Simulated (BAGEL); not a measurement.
# C2HAlCl2 (AlCl2(CCH)) at PBE0/cc-pVDZ (density fitting with qzvpp-jkfit)

What is the energy change on altering one bond length of C2HAlCl2 (AlCl2(CCH)) at PBE0/cc-pVDZ (density fitting with qzvpp-jkfit)? 

The calculation is run with BAGEL 1.2.2.

1 further run of the same task is left out (set aside as unsound or not needed).

## 1. The molecule

C2HAlCl2: 6 atoms, total charge 0, spin state singlet. As SMILES, `C#[C][Al]([Cl])[Cl]`. Geometry: a GFN2-xTB relaxation, a rough one for these elements and not checked as a minimum.

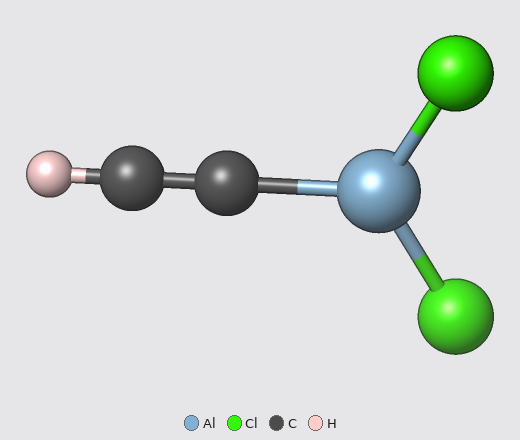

The structure, seen from a chosen angle (aluminium light blue, chlorine green, carbon dark grey, hydrogen pink).

## 2. The energy at PBE0/cc-pVDZ (density fitting with qzvpp-jkfit)

The input, input.json:

```json
{ "bagel": [

{
  "title": "molecule",
  "basis": "cc-pvdz.json",
  "df_basis": "qzvpp-jkfit",
  "angstrom": "true",
  "geometry": [
    { "atom": "Al", "xyz": [    0.607070,    1.058280,    0.009680 ] },
    { "atom": "Cl", "xyz": [    2.632720,    1.030540,    0.052430 ] },
    { "atom": "Cl", "xyz": [   -0.444300,    2.791600,   -0.020450 ] },
    { "atom": "C", "xyz": [   -0.356700,   -0.622610,   -0.003850 ] },
    { "atom": "C", "xyz": [   -0.957480,   -1.671150,   -0.013890 ] },
    { "atom": "H", "xyz": [   -1.481300,   -2.586660,   -0.023920 ] }
  ]
},
{ "title": "ks", "xc_func": "pbe0", "charge": 0 },
{ "title": "print", "file": "orbitals.molden", "orbitals": "true" }

]}
```

The basis set cc-pVDZ is read from a file made from the Basis Set Exchange's data (not shown).

The run is started by

```
BAGEL_NUM_THREADS=1 BAGEL input.json > input.out
```

Output:

```text
* using 1 threads per process

  ===============================================================
  ===============================================================

  *** Geometry ***

  { "atom" : "Al", "xyz" : [      1.147196,      1.999859,      0.018293 ] },
  { "atom" : "Cl", "xyz" : [      4.975120,      1.947438,      0.099078 ] },
  { "atom" : "Cl", "xyz" : [     -0.839605,      5.275359,     -0.038645 ] },
  { "atom" : "C", "xyz" : [     -0.674065,     -1.176562,     -0.007275 ] },
  { "atom" : "C", "xyz" : [     -1.809375,     -3.158016,     -0.026248 ] },
  { "atom" : "H", "xyz" : [     -2.799251,     -4.888079,     -0.045202 ] },

  Number of auxiliary basis functions:      552

  Since a DF basis is specified, we compute 2- and 3-index integrals:
    o Being stored without compression. Storage requirement is 0.033 GB

  Number of basis functions:       87
  Number of electrons      :       60

    * METHOD: MOLECULE                             0.28

  *** Kohn-Sham DFT ***

    * Removing 10260 points whose weight is below 1.00e-10
    * Grid points: 79176

  === Nuclear Repulsion ===
   273.6737246032

       - DIIS with orbital gradients will be used.

  === KS iteration (pbe0 / cc-pvdz.json) ===
      0      -1201.50821486          0.07340022           0.38
      1      -1055.96730967          0.14550766           0.36
      2      -1121.35533288          0.08377662           0.36
      3      -1169.61924015          0.09732260           0.36
      4      -1238.26816036          0.03864205           0.36
      5      -1239.13348691          0.00993481           0.36
      6      -1238.40547404          0.03743986           0.36
      7      -1239.08629752          0.01393215           0.36
      8      -1239.21532504          0.00263202           0.36
      9      -1239.21788480          0.00140393           0.36
     10      -1239.21899304          0.00041672           0.36
     11      -1239.21909605          0.00007021           0.36
     12      -1239.21909885          0.00001235           0.36
     13      -1239.21909894          0.00000245           0.36
     14      -1239.21909894          0.00000070           0.36
     15      -1239.21909894          0.00000055           0.36
     16      -1239.21909895          0.00000014           0.36
     17      -1239.21909895          0.00000002           0.36
     18      -1239.21909895          0.00000000           0.36
    * SCF iteration converged.

    * Permanent dipole moment:
           (    0.240205,     0.426710,     0.003996) a.u.

    * METHOD: KS                                   7.25

    * METHOD: PRINT                                0.01

  ===============================================================
```

Wall time 7.8 s (1 thread of Arm Neoverse V2, shared host); peak memory 0.37 GiB.

## 3. The distorted shape

The input, job.json:

```json
{ "bagel": [

{
  "title": "molecule",
  "basis": "cc-pvdz.json",
  "df_basis": "qzvpp-jkfit",
  "angstrom": true,
  "geometry": [
    { "atom": "Al", "xyz": [    0.697199,    1.215582,    0.011186 ] },
    { "atom": "Cl", "xyz": [    2.722849,    1.187842,    0.053936 ] },
    { "atom": "Cl", "xyz": [   -0.354171,    2.948902,   -0.018944 ] },
    { "atom": "C", "xyz": [   -0.266571,   -0.465308,   -0.002344 ] },
    { "atom": "C", "xyz": [   -0.957480,   -1.671150,   -0.013890 ] },
    { "atom": "H", "xyz": [   -1.481300,   -2.586660,   -0.023920 ] }
  ]
},
{ "title": "ks", "xc_func": "pbe0" },
{ "title": "print", "file": "orbitals.molden", "orbitals": true }

]}
```

The basis set cc-pVDZ is read from a file made from the Basis Set Exchange's data (not shown).

The run is started by

```
BAGEL_NUM_THREADS=1 BAGEL job.json > job.out
```

Output:

```text
* using 1 threads per process

  ===============================================================
  ===============================================================

  *** Geometry ***

  { "atom" : "Al", "xyz" : [      1.317515,      2.297117,      0.021138 ] },
  { "atom" : "Cl", "xyz" : [      5.145439,      2.244696,      0.101924 ] },
  { "atom" : "Cl", "xyz" : [     -0.669286,      5.572617,     -0.035799 ] },
  { "atom" : "C", "xyz" : [     -0.503746,     -0.879305,     -0.004430 ] },
  { "atom" : "C", "xyz" : [     -1.809375,     -3.158016,     -0.026248 ] },
  { "atom" : "H", "xyz" : [     -2.799251,     -4.888079,     -0.045202 ] },

  Number of auxiliary basis functions:      552

  Since a DF basis is specified, we compute 2- and 3-index integrals:
    o Being stored without compression. Storage requirement is 0.033 GB

  Number of basis functions:       87
  Number of electrons      :       60

    * METHOD: MOLECULE                             0.28

  *** Kohn-Sham DFT ***

    * Removing 10038 points whose weight is below 1.00e-10
    * Grid points: 79398

  === Nuclear Repulsion ===
   269.7690962655

       - DIIS with orbital gradients will be used.

  === KS iteration (pbe0 / cc-pvdz.json) ===
      0      -1202.00892034          0.06896526           0.39
      1      -1056.98783204          0.14669964           0.36
      2      -1163.39507885          0.08286428           0.36
      3      -1175.44409255          0.11326311           0.37
      4      -1230.06263650          0.08137762           0.37
      5      -1216.07911377          0.10106211           0.36
      6      -1215.87240707          0.10228953           0.37
      7      -1198.46870268          0.11049128           0.37
      8      -1206.45235112          0.07630832           0.37
      9      -1206.28069271          0.12766003           0.37
     10      -1218.24588037          0.11689389           0.37
     11      -1215.35420061          0.12265312           0.37
     12      -1210.17511630          0.11676039           0.37
     13      -1194.85696228          0.14342314           0.37
     14      -1192.06547092          0.09548499           0.37
     15      -1220.47315116          0.07276061           0.37
     16      -1238.05139229          0.03861448           0.37
     17      -1238.82111409          0.01598516           0.36
     18      -1238.88315599          0.02270535           0.36
     19      -1239.10706651          0.00963976           0.36
     20      -1239.17311632          0.00313372           0.36
     21      -1239.17906561          0.00068849           0.36
     22      -1239.17937665          0.00015633           0.36
     23      -1239.17940304          0.00009541           0.37
     24      -1239.17941527          0.00003942           0.37
     25      -1239.17941566          0.00003221           0.36
     26      -1239.17941621          0.00000292           0.36
     27      -1239.17941621          0.00000104           0.37
     28      -1239.17941621          0.00000032           0.36
     29      -1239.17941621          0.00000011           0.36
     30      -1239.17941621          0.00000003           0.36
     31      -1239.17941621          0.00000001           0.36
     32      -1239.17941621          0.00000001           0.36
    * SCF iteration converged.

    * Permanent dipole moment:
           (    0.243999,     0.433220,     0.004085) a.u.

    * METHOD: KS                                  12.46

    * METHOD: PRINT                                0.01

  ===============================================================
```

Wall time 13 s (1 thread of Arm Neoverse V2, shared host); peak memory 0.37 GiB.

## 4. Outcome

Level: PBE0/cc-pVDZ (density fitting with qzvpp-jkfit).

| quantity | value |
| --- | --- |
| first shape: total energy | -1239.21910 Eh |
| first shape: dipole moment | 1.24 D |
| first shape: HOMO energy | -8.38 eV |
| first shape: LUMO energy | -1.50 eV |
| first shape: HOMO–LUMO gap | 6.88 eV |
| distorted shape: total energy | -1239.17942 Eh |
| distorted shape: dipole moment | 1.26 D |
| distorted shape: HOMO energy | -7.78 eV |
| distorted shape: LUMO energy | -1.91 eV |
| distorted shape: HOMO–LUMO gap | 5.87 eV |
| energy change with the C4–C5 bond stretched from 1.209 to 1.390 Å | 1.080 eV |

What this shows: With the C4–C5 bond stretched from 1.209 to 1.390 Å the energy rises by 1.08 eV (104 kJ/mol). The first shape isn't relaxed at this level, so the change isn't measured from a minimum.
